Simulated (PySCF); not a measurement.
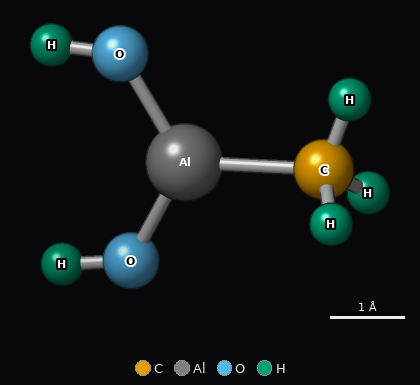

Figure 1. The structure as given in the input (ball-and-stick view, seen at a tilt). Sticks mark near contacts. Bond lengths as drawn: Al–C 1.97 Å, Al–O 1.70 to 1.75 Å, C–H 1.06 to 1.11 Å and H–O 0.97 Å.

# Geometry relaxation, with input and output: CH5AlO2 (charge +1) (part 1 of 2)

CH5AlO2, charge +1, multiplicity 2, computed with HF/3-21G, UHF (PySCF 2.14.0).

The atoms were displaced at random from an optimised geometry. The geometry is that of the parent species in another charge or spin state.

Output:
```
[file] SyntaxWarning: invalid escape sequence '\W'
  S = {(paw_set(r)[0], bool(re.search(r"spin_orbit\W+true|paw_fr", str((r.get("files") or {}).get("input") or "")) or re.search("(?i)spin.orbit\W+(value\W+)?(true|yes)|value\W+spin-orbit", json.dumps(r.get("inputs"), default=str)))) for r in records}

#|     Arguments passed to driver run_optimizer():      |#
customengine              <pyscf.geomopt.geometric_solver.PySCFEngine object>
maxiter                   80
----------------------------------------------------------
Custom engine selected.
Bonds will be generated from interatomic distances less than 1.20 times sum of covalent radii
27 internal coordinates being used (instead of 27 Cartesians)
Internal coordinate system (atoms numbered from 1):
Distance 1-2
Distance 1-5
Distance 1-6
Distance 1-7
Distance 2-3
Distance 2-4
Distance 3-8
Distance 4-9
Angle 2-1-5
Angle 2-1-6
Angle 2-1-7
Angle 5-1-6
Angle 5-1-7
Angle 6-1-7
Angle 1-2-4
Angle 3-2-4
Angle 2-3-8
Angle 2-4-9
Out-of-Plane 2-1-3-4
Dihedral 5-1-2-3
Dihedral 5-1-2-4
Dihedral 6-1-2-3
Dihedral 6-1-2-4
Dihedral 7-1-2-3
Dihedral 7-1-2-4
Dihedral 1-2-3-8
Dihedral 4-2-3-8
Dihedral 1-2-4-9
Dihedral 3-2-4-9
Translation-X 1-9
Translation-Y 1-9
Translation-Z 1-9
Rotation-A 1-9
Rotation-B 1-9
Rotation-C 1-9
<class 'geometric.internal.Distance'> : 8
<class 'geometric.internal.Angle'> : 10
<class 'geometric.internal.OutOfPlane'> : 1
<class 'geometric.internal.Dihedral'> : 10
<class 'geometric.internal.TranslationX'> : 1
<class 'geometric.internal.TranslationY'> : 1
<class 'geometric.internal.TranslationZ'> : 1
<class 'geometric.internal.RotationA'> : 1
<class 'geometric.internal.RotationB'> : 1
<class 'geometric.internal.RotationC'> : 1
> ===== Optimization Info: ====
> Job type: Energy minimization
> Maximum number of optimization cycles: 80
> Initial / maximum trust radius (Angstrom): 0.100 / 0.300
> Convergence Criteria:
> Will converge when all 5 criteria are reached:
>  |Delta-E| < 1.00e-06
>  RMS-Grad  < 3.00e-04
>  Max-Grad  < 4.50e-04
>  RMS-Disp  < 1.20e-03
>  Max-Disp  < 1.80e-03
> === End Optimization Info ===

Geometry optimization cycle 1
Cartesian coordinates (Angstrom)
 Atom        New coordinates             dX        dY        dZ
   C  -0.032956   1.150086  -1.037746    0.000000  0.000000  0.000000
  Al  -0.002281  -0.321173   0.276281    0.000000  0.000000  0.000000
   O   0.958940  -1.691171  -0.012779    0.000000  0.000000  0.000000
   O  -0.955851  -0.126076   1.727229    0.000000  0.000000  0.000000
   H  -0.262968   0.728620  -2.027771    0.000000  0.000000  0.000000
   H  -0.791223   1.849311  -0.804607    0.000000  0.000000  0.000000
   H   0.961467   1.634333  -1.065761    0.000000 -0.000000  0.000000
   H   1.065489  -2.434916   0.601233    0.000000  0.000000  0.000000
   H  -0.980386  -0.796893   2.423026    0.000000  0.000000  0.000000

WARN: Mole.unit (angstrom) is changed to Bohr

WARN: HOMO -0.354074554745774 >= LUMO -0.354074554745774

converged SCF energy = -429.801228350783  <S^2> = 0.75384113  2S+1 = 2.0038375
--------------- SecondOrderUHF_Scanner gradients ---------------
         x                y                z
0 C    -0.0174166686    -0.0710560888     0.0909174988
1 Al     0.0094910456     0.0658173620    -0.0812114999
2 O     0.0171512020    -0.0227535788    -0.0073509679
3 O    -0.0278574528     0.0019589152     0.0464942387
4 H    -0.0025939965     0.0203573591    -0.0129225734
5 H     0.0200576126    -0.0061476098    -0.0263784149
6 H     0.0017844787     0.0173523543    -0.0168811996
7 H    -0.0065593452     0.0003262629     0.0114813644
8 H     0.0059431242    -0.0058549761    -0.0041484462
----------------------------------------------
cycle 1: E = -429.801228351  dE = -429.801  norm(grad) = 0.17612
Step    0 : Gradient = 5.871e-02/1.167e-01 (rms/max) Energy = -429.8012283508
Hessian Eigenvalues: 2.30000e-02 2.30000e-02 2.30000e-02 ... 3.88600e-01 5.33117e-01 5.40331e-01

Geometry optimization cycle 2
Cartesian coordinates (Angstrom)
 Atom        New coordinates             dX        dY        dZ
   C  -0.022032   1.157966  -1.066299    0.010924  0.007880 -0.028553
  Al  -0.038761  -0.344904   0.359635   -0.036480 -0.023731  0.083354
   O   0.952784  -1.622697  -0.066690   -0.006156  0.068474 -0.053911
   O  -0.981260  -0.097680   1.739729   -0.025409  0.028396  0.012500
   H  -0.241743   0.622975  -1.996393    0.021225 -0.105645  0.031378
   H  -0.803324   1.852467  -0.784327   -0.012101  0.003156  0.020280
   H   0.996271   1.557789  -1.016984    0.034804 -0.076544  0.048777
   H   1.164037  -2.424157   0.427965    0.098548  0.010759 -0.173268
   H  -1.065741  -0.709639   2.482470   -0.085355  0.087254  0.059444
converged SCF energy = -429.832218140105  <S^2> = 0.75434807  2S+1 = 2.0043434
--------------- SecondOrderUHF_Scanner gradients ---------------
         x                y                z
0 C    -0.0023364104    -0.0431842982     0.0500050124
1 Al     0.0024969906     0.0337491017    -0.0378450972
2 O     0.0123625205    -0.0112022727    -0.0106157413
3 O    -0.0169036768     0.0081395303     0.0215459636
4 H    -0.0025016940     0.0077438765    -0.0101549452
5 H     0.0022360453     0.0041823099    -0.0117321921
6 H     0.0033053584     0.0089756779    -0.0080204494
7 H    -0.0059876474     0.0006374132     0.0102854911
8 H     0.0073285139    -0.0090413387    -0.0034680420
----------------------------------------------
cycle 2: E = -429.83221814  dE = -0.0309898  norm(grad) = 0.0945008
Step    1 : Displace = 1.054e-01/1.996e-01 (rms/max) Trust = 1.000e-01 (=) Grad = 3.150e-02/6.611e-02 (rms/max) E (change) = -429.8322181401 (-3.099e-02) Quality = 1.145
Hessian Eigenvalues: 2.29999e-02 2.30000e-02 2.30003e-02 ... 4.08300e-01 5.32653e-01 5.40649e-01

Geometry optimization cycle 3
Cartesian coordinates (Angstrom)
 Atom        New coordinates             dX        dY        dZ
   C  -0.009260   1.154033  -1.088163    0.012772 -0.003933 -0.021864
  Al  -0.056927  -0.388633   0.435420   -0.018166 -0.043730  0.075786
   O   0.953838  -1.565133  -0.120830    0.001054  0.057564 -0.054140
   O  -1.002083  -0.068498   1.743247   -0.020823  0.029182  0.003518
   H  -0.222578   0.523761  -1.942280    0.019165 -0.099214  0.054113
   H  -0.802701   1.801771  -0.731542    0.000624 -0.050696  0.052784
   H   1.015239   1.475770  -0.958870    0.018967 -0.082019  0.058114
   H   1.297895  -2.407914   0.183187    0.133858  0.016243 -0.244778
   H  -1.213193  -0.533036   2.558937   -0.147452  0.176603  0.076467
converged SCF energy = -429.850798275289  <S^2> = 0.75560621  2S+1 = 2.0055984
--------------- SecondOrderUHF_Scanner gradients ---------------
         x                y                z
0 C     0.0046804910    -0.0144854974     0.0124421696
1 Al    -0.0038384529     0.0136884060    -0.0076181277
2 O     0.0069904915    -0.0013215258    -0.0111780930
3 O    -0.0060758648     0.0097536677     0.0012445590
4 H    -0.0012720259     0.0006635410    -0.0006351366
5 H    -0.0019234211     0.0013698003    -0.0013868747
6 H    -0.0003464247     0.0002917955    -0.0005217824
7 H    -0.0037987789    -0.0006199986     0.0078662149
8 H     0.0055839860    -0.0093401887    -0.0002129291
----------------------------------------------
cycle 3: E = -429.850798275  dE = -0.0185801  norm(grad) = 0.03408
Step    2 : Displace = 1.422e-01/2.799e-01 (rms/max) Trust = 1.414e-01 (+) Grad = 1.136e-02/1.966e-02 (rms/max) E (change) = -429.8507982753 (-1.858e-02) Quality = 1.032
Hessian Eigenvalues: 2.29998e-02 2.30000e-02 2.30003e-02 ... 4.12529e-01 5.32470e-01 5.40958e-01

Geometry optimization cycle 4
Cartesian coordinates (Angstrom)
 Atom        New coordinates             dX        dY        dZ
   C  -0.013470   1.155683  -1.091612   -0.004211  0.001650 -0.003449
  Al  -0.032840  -0.476898   0.502099    0.024087 -0.088265  0.066678
   O   0.972779  -1.593248  -0.117108    0.018941 -0.028115  0.003722
   O  -0.996772  -0.072551   1.741029    0.005311 -0.004053 -0.002217
   H  -0.218520   0.494688  -1.916880    0.004058 -0.029073  0.025399
   H  -0.811339   1.754857  -0.666993   -0.008639 -0.046914  0.064549
   H   1.008224   1.455447  -0.931641   -0.007014 -0.020323  0.027229
   H   1.424799  -2.429001  -0.030054    0.126904 -0.021088 -0.213241
   H  -1.372630  -0.296855   2.590266   -0.159436  0.236181  0.031329
converged SCF energy = -429.859710065523  <S^2> = 0.75655361  2S+1 = 2.0065429
--------------- SecondOrderUHF_Scanner gradients ---------------
         x                y                z
0 C     0.0050997130     0.0009664703    -0.0073850873
1 Al    -0.0026941820    -0.0003281630     0.0045675742
2 O     0.0033388582     0.0028130621    -0.0088787834
3 O    -0.0022546857     0.0078067160    -0.0035098649
4 H     0.0005298162    -0.0017122103     0.0032929243
5 H    -0.0027736521     0.0002290778     0.0037751685
6 H    -0.0018113858    -0.0029914802     0.0019849062
7 H    -0.0020865045    -0.0008488057     0.0048739061
8 H     0.0026520226    -0.0059346669     0.0012792563
----------------------------------------------
cycle 4: E = -429.859710066  dE = -0.00891179  norm(grad) = 0.0202705
Step    3 : Displace = 1.364e-01/2.834e-01 (rms/max) Trust = 2.000e-01 (+) Grad = 6.757e-03/9.894e-03 (rms/max) E (change) = -429.8597100655 (-8.912e-03) Quality = 1.316
Hessian Eigenvalues: 2.29973e-02 2.30002e-02 2.30003e-02 ... 4.14384e-01 5.32479e-01 5.40537e-01

Geometry optimization cycle 5
Cartesian coordinates (Angstrom)
 Atom        New coordinates             dX        dY        dZ
   C  -0.027968   1.155576  -1.069762   -0.014498 -0.000107  0.021850
  Al  -0.000871  -0.561250   0.545487    0.031969 -0.084352  0.043389
   O   0.991376  -1.671561  -0.066602    0.018597 -0.078313  0.050506
   O  -0.975134  -0.098982   1.733053    0.021637 -0.026431 -0.007977
   H  -0.231890   0.527077  -1.920525   -0.013370  0.032389 -0.003645
   H  -0.824332   1.741752  -0.632387   -0.012993 -0.013105  0.034607
   H   0.987864   1.488893  -0.934228   -0.020360  0.033446 -0.002587
   H   1.498676  -2.473483  -0.128163    0.073876 -0.044482 -0.098109
   H  -1.457489  -0.115901   2.552232   -0.084859  0.180954 -0.038034
converged SCF energy = -429.863305600034  <S^2> = 0.756424  2S+1 = 2.0064137
--------------- SecondOrderUHF_Scanner gradients ---------------
         x                y                z
0 C     0.0013171986     0.0024487827    -0.0060917585
1 Al    -0.0026929193    -0.0064561971     0.0109348272
2 O     0.0011670749     0.0040403032    -0.0062925225
3 O     0.0012758835     0.0048798833    -0.0066964287
4 H     0.0010967773    -0.0007291436     0.0014983391
5 H    -0.0014211673     0.0010524825     0.0022858526
6 H    -0.0008484026    -0.0013042169     0.0006013249
7 H    -0.0014112587    -0.0006146266     0.0032333766
8 H     0.0015168135    -0.0033172673     0.0005269894
----------------------------------------------
cycle 5: E = -429.8633056  dE = -0.00359553  norm(grad) = 0.0195559
Step    4 : Displace = 9.632e-02/1.959e-01 (rms/max) Trust = 2.828e-01 (+) Grad = 6.519e-03/1.298e-02 (rms/max) E (change) = -429.8633056000 (-3.596e-03) Quality = 1.339
Hessian Eigenvalues: 2.29924e-02 2.30003e-02 2.30004e-02 ... 4.07640e-01 5.32561e-01 5.40712e-01

Geometry optimization cycle 6
Cartesian coordinates (Angstrom)
 Atom        New coordinates             dX        dY        dZ
   C  -0.037299   1.158597  -1.054181   -0.009331  0.003021  0.015581
  Al   0.020700  -0.606135   0.555484    0.021571 -0.044884  0.009997
   O   1.003223  -1.735241  -0.022249    0.011847 -0.063680  0.044353
   O  -0.961591  -0.118309   1.729259    0.013543 -0.019327 -0.003793
   H  -0.247777   0.553032  -1.921761   -0.015887  0.025955 -0.001236
   H  -0.835106   1.728159  -0.605655   -0.010774 -0.013593  0.026731
   H   0.974345   1.513059  -0.929435   -0.013520  0.024166  0.004794
   H   1.540182  -2.503292  -0.176653    0.041507 -0.029810 -0.048490
   H  -1.496446   0.002251   2.504295   -0.038957  0.118152 -0.047937
converged SCF energy = -429.864526246155  <S^2> = 0.75645561  2S+1 = 2.0064452
--------------- SecondOrderUHF_Scanner gradients ---------------
         x                y                z
0 C    -0.0009515582     0.0037820741    -0.0035512524
1 Al     0.0017765099    -0.0085317762     0.0054380447
2 O     0.0009634148     0.0024485802    -0.0042928877
3 O    -0.0022033151     0.0045095300    -0.0005494330
4 H     0.0004077063    -0.0006224922     0.0001395803
5 H    -0.0001170045     0.0003738614     0.0007080009
6 H     0.0001804502    -0.0001595306     0.0002706186
7 H    -0.0007210600    -0.0005501418     0.0018821599
8 H     0.0006648566    -0.0012501047    -0.0000448314
----------------------------------------------
cycle 6: E = -429.864526246  dE = -0.00122065  norm(grad) = 0.0138534
Step    5 : Displace = 6.229e-02/1.268e-01 (rms/max) Trust = 3.000e-01 (+) Grad = 4.618e-03/1.027e-02 (rms/max) E (change) = -429.8645262462 (-1.221e-03) Quality = 1.277
Hessian Eigenvalues: 2.29719e-02 2.30002e-02 2.30003e-02 ... 4.08720e-01 5.32500e-01 5.40947e-01

Geometry optimization cycle 7
Cartesian coordinates (Angstrom)
 Atom        New coordinates             dX        dY        dZ
   C  -0.039866   1.157287  -1.045922   -0.002567 -0.001310  0.008259
  Al   0.026001  -0.614785   0.553008    0.005301 -0.008651 -0.002476
   O   1.001743  -1.762698   0.008200   -0.001480 -0.027456  0.030448
   O  -0.951293  -0.133214   1.726216    0.010298 -0.014905 -0.003043
   H  -0.254756   0.565407  -1.922102   -0.006979  0.012375 -0.000342
   H  -0.839490   1.720679  -0.595861   -0.004383 -0.007480  0.009794
   H   0.968994   1.521322  -0.925958   -0.005351  0.008263  0.003477
   H   1.553048  -2.508555  -0.195400    0.012866 -0.005263 -0.018746
   H  -1.504150   0.046678   2.476924   -0.007704  0.044427 -0.027371
converged SCF energy = -429.865006316814  <S^2> = 0.75647524  2S+1 = 2.0064648
--------------- SecondOrderUHF_Scanner gradients ---------------
         x                y                z
0 C    -0.0010477545     0.0033451084    -0.0016860767
1 Al    -0.0001815660    -0.0059855302     0.0061242039
2 O     0.0002407375     0.0016904666    -0.0022403947
3 O     0.0008849664     0.0017605188    -0.0030681688
4 H    -0.0000596367    -0.0001140291    -0.0001087864
5 H     0.0003528118    -0.0000586534    -0.0002498243
6 H     0.0000859819     0.0002144842    -0.0000184428
7 H    -0.0002141229    -0.0005569163     0.0009798335
8 H    -0.0000614175    -0.0002954490     0.0002676563
----------------------------------------------
cycle 7: E = -429.865006317  dE = -0.000480071  norm(grad) = 0.0105583
Step    6 : Displace = 2.577e-02/5.001e-02 (rms/max) Trust = 3.000e-01 (=) Grad = 3.519e-03/8.565e-03 (rms/max) E (change) = -429.8650063168 (-4.801e-04) Quality = 1.411
Hessian Eigenvalues: 2.29711e-02 2.29994e-02 2.30003e-02 ... 4.08980e-01 5.32927e-01 5.42394e-01

Geometry optimization cycle 8
Cartesian coordinates (Angstrom)
 Atom        New coordinates             dX        dY        dZ
   C  -0.036232   1.149998  -1.043767    0.003634 -0.007289  0.002155
  Al   0.021691  -0.600224   0.541559   -0.004310  0.014562 -0.011449
   O   0.993431  -1.766338   0.027221   -0.008312 -0.003640  0.019021
   O  -0.949203  -0.148813   1.737809    0.002090 -0.015600  0.011592
   H  -0.253193   0.565803  -1.925244    0.001564  0.000396 -0.003141
   H  -0.837670   1.715485  -0.598587    0.001819 -0.005194 -0.002726
   H   0.972087   1.516532  -0.924276    0.003093 -0.004790  0.001682
   H   1.555844  -2.491883  -0.215815    0.002796  0.016672 -0.020415
   H  -1.506524   0.051561   2.480204   -0.002374  0.004883  0.003280
converged SCF energy = -429.865395279083  <S^2> = 0.7565295  2S+1 = 2.0065189
--------------- SecondOrderUHF_Scanner gradients ---------------
         x                y                z
0 C    -0.0002627718     0.0016705530     0.0001121965
1 Al     0.0015808946    -0.0029077133    -0.0000021335
2 O     0.0002222196    -0.0001202722    -0.0003273933
3 O    -0.0011651501     0.0010117631     0.0011261534
4 H    -0.0004518844     0.0001797595    -0.0004034776
5 H     0.0002246178    -0.0001666970    -0.0006448262
6 H     0.0000290552     0.0004189204    -0.0001958862
7 H     0.0001998823    -0.0004055473     0.0000960508
8 H    -0.0003768632     0.0003192339     0.0002393161
----------------------------------------------
cycle 8: E = -429.865395279  dE = -0.000388962  norm(grad) = 0.00438974
Step    7 : Displace = 1.519e-02/2.510e-02 (rms/max) Trust = 3.000e-01 (=) Grad = 1.463e-03/3.310e-03 (rms/max) E (change) = -429.8653952791 (-3.890e-04) Quality = 1.246
Hessian Eigenvalues: 2.29876e-02 2.29984e-02 2.30004e-02 ... 4.19962e-01 5.32936e-01 5.42151e-01

Geometry optimization cycle 9
Cartesian coordinates (Angstrom)
 Atom        New coordinates             dX        dY        dZ
   C  -0.031562   1.140815  -1.044542    0.004670 -0.009183 -0.000775
  Al   0.011614  -0.581407   0.538151   -0.010077  0.018817 -0.003409
   O   0.984269  -1.747225   0.024971   -0.009163  0.019113 -0.002250
   O  -0.951007  -0.154530   1.746471   -0.001804 -0.005716  0.008662
   H  -0.245900   0.552181  -1.923443    0.007292 -0.013622  0.001801
   H  -0.832405   1.713262  -0.605558    0.005265 -0.002223 -0.006970
   H   0.978656   1.501104  -0.921129    0.006569 -0.015428  0.003147
   H   1.550369  -2.465097  -0.231071   -0.005475  0.026786 -0.015257
   H  -1.503801   0.033017   2.495256    0.002722 -0.018544  0.015052
converged SCF energy = -429.86551949902  <S^2> = 0.7565897  2S+1 = 2.0065789
```

Cost: the PySCF run behind this (9 atoms in its input) took 20 s (wall time) on one thread of Arm Neoverse V1. The host was shared with other jobs.
